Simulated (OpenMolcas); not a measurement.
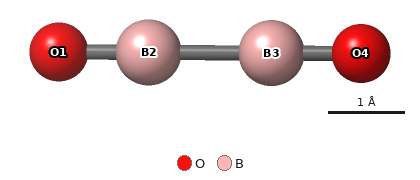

Fig. 1: The structure as given in the input (ball-and-stick view, seen on its broad side; atoms are numbered from 1 in the order of the input).

**B₂O₂: excited-state calculation (part 1 of 4)**

The run: excited-state calculation of B₂O₂ (diboron dioxide). Method and program: CASPT2/ANO-RCC-VDZP, DKH2 (OpenMolcas 26.06).

The geometry comes from this level: PBE0-D4/def2-TZVP.

### The program's output
```
--- Start Module: gateway ---

                                              &GATEWAY

                       available to each process: 1.9 GB of memory, 1 thread

++    Symmetry information:
      ---------------------

                    Character Table for C1

                             E
                    a        1  x, y, xy, Rz, z, xz, Ry, yz, Rx, I
--

++    Basis set information:
      ----------------------

      Basis set label: O.ANO-RCC...3S2P1D.

      Electronic valence basis set:
      ------------------
      Associated Effective Charge   8.000000 au
      Associated Actual Charge      8.000000 au
      Nuclear Model: Point charge

      Shell  nPrim  nBasis  Cartesian Spherical Contaminant
         s      14       3        X
         p       9       2        X
         d       4       1                 X

      Basis set label: B.ANO-RCC...3S2P1D.

      Electronic valence basis set:
      ------------------
      Associated Effective Charge   5.000000 au
      Associated Actual Charge      5.000000 au
      Nuclear Model: Point charge

      Shell  nPrim  nBasis  Cartesian Spherical Contaminant
         s      14       3        X
         p       9       2        X
         d       5       1                 X

      Basis set label: O.ANO-RCC...3S2P1D.

      Electronic valence basis set:
      ------------------
      Associated Effective Charge   8.000000 au
      Associated Actual Charge      8.000000 au
      Nuclear Model: Point charge

      Shell  nPrim  nBasis  Cartesian Spherical Contaminant
         s      14       3        X
         p       9       2        X
         d       4       1                 X
--

++    Molecular structure info:
      -------------------------

                    ************************************************
                    **** Cartesian Coordinates / bohr, angstrom ****
                    ************************************************

     Center  Label                x              y              z                     x              y              z
        1      O1              -1.404237       0.868820       3.434861             -0.743090       0.459760       1.817650
        2      B2              -0.571264       0.353511       1.396734             -0.302300       0.187070       0.739120
        3      B3               0.570981      -0.353228      -1.396923              0.302150      -0.186920      -0.739220
        4      O4               1.404501      -0.869123      -3.434672              0.743230      -0.459920      -1.817550

                    ***************************************
                    *    InterNuclear Distances / bohr    *
                    ***************************************

               1 O1            2 B2            3 B3            4 O4
    1 O1       0.000000
    2 B2       2.261271        0.000000
    3 B3       5.361065        3.099795        0.000000
    4 O4       7.622331        5.361060        2.261266        0.000000

                    *******************************************
                    *    InterNuclear Distances / angstrom    *
                    *******************************************

               1 O1            2 B2            3 B3            4 O4
    1 O1       0.000000
    2 B2       1.196613        0.000000
    3 B3       2.836954        1.640341        0.000000
    4 O4       4.033564        2.836951        1.196610        0.000000
--

            Nuclear Potential Energy             66.76222292 au

--- Stop Module: gateway /rc=_RC_ALL_IS_WELL_ ---

--- Start Module: seward ---

                                              &SEWARD

                       available to each process: 1.9 GB of memory, 1 thread

               SEWARD will generate:
                  Multipole Moment integrals up to order  2
                  Kinetic Energy integrals
                  Nuclear Attraction integrals (point charge)
                  One-Electron Hamiltonian integrals
                  Velocity integrals
                  Relativistic Douglas-Kroll-Hess integrals:
                    - Parametrization         : EXP
                    - DKH order of Hamiltonian: 2
                    - DKH order of Properties : 0
                         - multipole moment operators
                         - electric potential operators
                         - contact operators
                  Orbital angular momentum around (  0.0000  -0.0000   0.0000 )
                  Velocity quadrupole around (  0.0000  -0.0000   0.0000 )
                  Atomic mean-field integrals
                  Two-Electron Repulsion integrals

                   Integrals are discarded if absolute value <: 1.00E-14
                   Integral cutoff threshold is set to       <: 1.00E-16

            Nuclear Potential Energy             66.76222292 au

      Basis set specifications :
      Symmetry species         a
      Basis functions           56

--- Stop Module: seward /rc=_RC_ALL_IS_WELL_ ---
--- Module seward spent 3 seconds ---

--- Start Module: rasscf ---

                                              &RASSCF

                       available to each process: 1.9 GB of memory, 1 thread

      Header of the ONEINT file:
      --------------------------

      OrdInt status: non-squared

      Cartesian coordinates in angstrom:
      -----------------------------------------------------
      No.  Label        X            Y            Z
      -----------------------------------------------------
       1   O1        -0.74309000   0.45976000   1.81765000
       2   B2        -0.30230000   0.18707000   0.73912000
       3   B3         0.30215000  -0.18692000  -0.73922000
       4   O4         0.74323000  -0.45992000  -1.81755000
      -----------------------------------------------------
      Nuclear repulsion energy =   66.76222292

++    Wave function specifications:
      -----------------------------

      Number of closed shell electrons          24
      Number of electrons in active shells       2
      Max number of holes in RAS1 space          0
      Max nr of electrons in RAS3 space          0
      Number of inactive orbitals               12
      Number of active orbitals                  2
      Number of secondary orbitals              42
      Spin quantum number                      0.0
      State symmetry                             1
--

++    Orbital specifications:
      -----------------------

      Symmetry species                           1
                                                 a
      Frozen orbitals                            0
      Inactive orbitals                         12
      Active orbitals                            2
      RAS1 orbitals                              0
      RAS2 orbitals                              2
      RAS3 orbitals                              0
      Secondary orbitals                        42
      Deleted orbitals                           0
      Number of basis functions                 56
--

++    CI expansion specifications:
      ----------------------------

      Number of CSFs                             3
      Number of spin combinations                3
      Number of determinants                     4
      Number of root(s) required                 3
      Root chosen for geometry opt.              3
      CI roots used                              1     2     3
      weights                                0.333 0.333 0.333
      highest root included in the CI            3
      max. size of the explicit Hamiltonian      3
--

++    Optimization specifications:
      ----------------------------

      RASSCF algorithm: Conventional
      Maximum number of macro iterations       200
      Maximum number of SX iterations          100
      Threshold for RASSCF energy            1.000E-08
      Threshold for max MO rotation          1.000E-01
      Threshold for max BLB element          1.000E-04
      Level shift parameter                  5.000E-01
--

      The MO-coefficients are taken from the file:
      step2.RasOrb
      Title: RASSCF average (pseudo-natural) orbitals

      Total molecular charge    0.00

      ************************************************************************************************************************
      *                                            Wave function control section                                             *
      ************************************************************************************************************************

                                         RASSCF iterations: Energy and convergence statistics
                                         ----------------------------------------------------

          iter iter root      energy       change     param      element    value   shift minimum  type update hh:mm:ss
 Nr of preliminary CI iterations:   1
        1   1    3    0  -199.04272137    0.00E+00  -1.09E-06    8  29 1 -1.34E-06   0.28   0.00    SX    NO    0:00:00
        2   1    2    0  -199.04272137   -1.98E-11  -8.56E-07   12  15 1 -8.94E-07   0.28   0.00    SX    NO    0:00:00
        3   1    2    0  -199.04272137   -6.28E-12  -6.46E-07    8  18 1 -4.11E-07   0.28   0.00    SX    NO    0:00:00
        4   1    2    0  -199.04272137   -3.27E-12  -6.38E-07   11  13 1 -3.78E-07   0.28   0.00    SX    NO    0:00:00
      Convergence after  4 iterations
        5   1    2    0  -199.04272137   -1.73E-12  -6.38E-07   11  13 1 -3.21E-07   0.28   0.00    SX    NO    0:00:00

      ************************************************************************************************************************
                                                      Wave function printout:
                       occupation of active orbitals, and spin coupling of open shells (u,d: Spin up or down)
      ************************************************************************************************************************

      Note: transformation to natural orbitals
      has been made, which may change the order of the CSFs.

      printout of CI-coefficients larger than  0.05 for root  1
      energy=    -199.341912
      conf/sym  11     Coeff  Weight
             1  20   0.81360 0.66194
             2  ud  -0.55454 0.30752
             3  02   0.17477 0.03054

      printout of CI-coefficients larger than  0.05 for root  2
      energy=    -199.112273
      conf/sym  11     Coeff  Weight
             1  20   0.54824 0.30056
             2  ud   0.63156 0.39887
             3  02  -0.54824 0.30056

      printout of CI-coefficients larger than  0.05 for root  3
      energy=    -198.673979
      conf/sym  11     Coeff  Weight
             1  20   0.19364 0.03750
             2  ud   0.54186 0.29361
             3  02   0.81786 0.66889

      Natural orbitals and occupation numbers for root  1
      sym 1:   1.999732   0.000268

      Natural orbitals and occupation numbers for root  2
      sym 1:   1.000000   1.000000

      Natural orbitals and occupation numbers for root  3
      sym 1:   0.000268   1.999732

      ************************************************************************************************************************
      *                                                    Final results                                                     *
      ************************************************************************************************************************

++    Final optimization conditions:
      ------------------------------

      Average CI energy                            -199.04272137
      RASSCF energy for state  3                   -198.67397905
      Super-CI energy                                -0.00000000
      RASSCF energy change                           -0.00000000
      Max change in MO coefficients              -4.650E-07
      Max non-diagonal density matrix element    -6.376E-07
      Maximum BLB matrix element                 -3.208E-07
      (orbital pair  11,  13 in symmetry   1)
      Norm of electronic gradient            3.189E-01
--

      Final state energy(ies):
      ------------------------

::    RASSCF root number  1 Total energy:   -199.34191228
::    RASSCF root number  2 Total energy:   -199.11227278
::    RASSCF root number  3 Total energy:   -198.67397905

++    Molecular orbitals:
      -------------------

      Pseudonatural active orbitals and approximate occupation numbers

      MOLECULAR ORBITALS FOR SYMMETRY SPECIES 1: a

      INDEX  ENERGY  OCCUPATION COEFFICIENTS ...
          1  -20.7738    2.0000
                43 O4     1s     ( 1.0003)
          2  -20.5712    2.0000
                 1 O1     1s     ( 1.0002)
          3   -7.6857    2.0000
                29 B3     1s     ( 0.9999)
          4   -7.6509    2.0000
                15 B2     1s     (-0.9993)
          5   -1.4898    2.0000
                16 B2     2s     (-0.1128)  30 B3     2s     ( 0.2475)  44 O4     2s     ( 0.7987)  50 O4     2pz    ( 0.1160)

          6   -1.3312    2.0000
                 2 O1     2s     (-0.7701)   8 O1     2pz    ( 0.1073)  16 B2     2s     (-0.2751)  22 B2     2pz    (-0.1091)

          7   -0.8069    2.0000
                30 B3     2s     (-0.3861)  36 B3     2pz    ( 0.1048)  44 O4     2s     ( 0.4976)  46 O4     2px    ( 0.2826)
                48 O4     2py    (-0.1749)  50 O4     2pz    (-0.6908)
          8   -0.6924    2.0000
                32 B3     2px    ( 0.1349)  34 B3     2py    ( 0.2701)  46 O4     2px    ( 0.3652)  48 O4     2py    ( 0.7316)

          9   -0.6720    2.0000
                 2 O1     2s     (-0.3283)   4 O1     2px    ( 0.1321)   8 O1     2pz    (-0.3231)  16 B2     2s     ( 0.5367)
                22 B2     2pz    (-0.1618)  30 B3     2s     ( 0.2585)  36 B3     2pz    ( 0.2313)  50 O4     2pz    (-0.1463)

         10   -0.6146    2.0000
                 2 O1     2s     (-0.3814)   4 O1     2px    ( 0.2513)   6 O1     2py    (-0.1555)   8 O1     2pz    (-0.6149)
                18 B2     2px    (-0.1144)  22 B2     2pz    ( 0.2799)  23 B2     3pz    (-0.1405)  30 B3     2s     (-0.3377)
                36 B3     2pz    (-0.1993)
         11   -0.5290    2.0000
                 4 O1     2px    ( 0.3728)   6 O1     2py    ( 0.7469)  18 B2     2px    ( 0.1189)  20 B2     2py    ( 0.2382)

         12   -0.5062    2.0000
                 4 O1     2px    ( 0.6252)   6 O1     2py    (-0.2959)   8 O1     2pz    ( 0.3303)  18 B2     2px    ( 0.2571)
                20 B2     2py    (-0.1217)  22 B2     2pz    ( 0.1359)  46 O4     2px    ( 0.1638)
         13   -0.3594    1.0000
                 4 O1     2px    ( 0.1257)   6 O1     2py    (-0.1816)  34 B3     2py    ( 0.4325)  36 B3     2pz    (-0.1241)
                46 O4     2px    (-0.6977)  50 O4     2pz    (-0.2953)
         14   -0.1485    1.0000
                 4 O1     2px    (-0.1869)   6 O1     2py    (-0.1684)  20 B2     2py    ( 0.2072)  32 B3     2px    ( 0.4499)
                34 B3     2py    ( 0.6616)  35 B3     3py    ( 0.1238)  48 O4     2py    (-0.6265)  50 O4     2pz    ( 0.1701)

         15    0.0625    0.0000
                 4 O1     2px    (-0.3450)   6 O1     2py    ( 0.1633)   8 O1     2pz    (-0.1823)  18 B2     2px    ( 0.3962)
                19 B2     3px    ( 0.1032)  20 B2     2py    (-0.1875)  22 B2     2pz    ( 0.2094)  32 B3     2px    ( 0.5802)
                33 B3     3px    ( 0.1712)  34 B3     2py    (-0.2746)  36 B3     2pz    ( 0.3068)  46 O4     2px    (-0.4267)
                47 O4     3px    (-0.1271)  48 O4     2py    ( 0.2020)  50 O4     2pz    (-0.2257)
--

      Von Neumann Entropy (Root   1) =  0.00191

      Mulliken population analysis for root number:  1
      -----------------------------------------------

++    Molecular charges:
      ------------------

      Mulliken charges per centre and basis function type
      ---------------------------------------------------

                O1      B2      B3      O4
      1s       2.0006  2.0009  2.0023  2.0006
      2s       1.7484  0.9753  1.0123  1.7936
      2px      1.5225  0.4224  0.4038  1.5382
      2pz      1.4969  0.5506  0.5098  1.5362
      2py      1.5750  0.3691  0.3891  1.5514
      3s      -0.0065 -0.0083 -0.0160 -0.0038
      3px      0.0042  0.0108  0.0099  0.0051
      3pz      0.0064  0.0932  0.0860  0.0175
      3py      0.0021  0.0016  0.0009 -0.0051
      3d2+     0.0018  0.0128  0.0105  0.0019
      3d1+     0.0075  0.0492  0.0471  0.0079
      3d0      0.0085  0.0538  0.0543  0.0089
      3d1-     0.0075  0.0540  0.0425  0.0079
      3d2-     0.0018  0.0120  0.0114  0.0019
      Total    8.3766  4.5975  4.5638  8.4621

      N-E     -0.3766  0.4025  0.4362 -0.4621

      Total electronic charge=   26.000000

      Total            charge=   -0.000000
--

      Expectation values of various properties for root number:  1
      -----------------------------------------------------------

++    Molecular properties:
      ---------------------

      Charge (e):
                      =   -0.0000
      Dipole Moment (debye):
      Origin of the operator (angstrom)=    0.0000   -0.0000    0.0000
                   X= -9.8278E-02               Y=  6.1244E-02               Z=  2.3755E-01           Total=  2.6427E-01
      Quadrupole Moment (debye*angstrom):
      Origin of the operator (angstrom)=    0.0000   -0.0000    0.0000
                  XX= -2.2464E+01              XY=  1.7327E+00              XZ=  6.1195E+00              YY= -2.0644E+01
                  YZ= -3.8099E+00              ZZ= -3.5037E+01
      In traceless form (debye*angstrom)
                  XX=  5.3764E+00              XY=  2.5990E+00              XZ=  9.1792E+00              YY=  8.1069E+00
                  YZ= -5.7149E+00              ZZ= -1.3483E+01
--

      LoProp population analysis for root number:  1
      -----------------------------------------------

++    LoProp analysis:
      ----------------

++    Static properties:
      ------------------

      LoProp Charges per center

                   O1       B2       B3       O4
      Nuclear      8.0000   5.0000   5.0000   8.0000
      Electronic  -8.4454  -4.5238  -4.5148  -8.5160

      Total       -0.4454   0.4762   0.4852  -0.5160
--
```

The OpenMolcas run behind this (4 atoms in its input) took 6.3 s of wall time on one thread of Arm Neoverse V1. Command: `pymolcas step8.inp > step8.log`. The host was shared, so the time is rough.
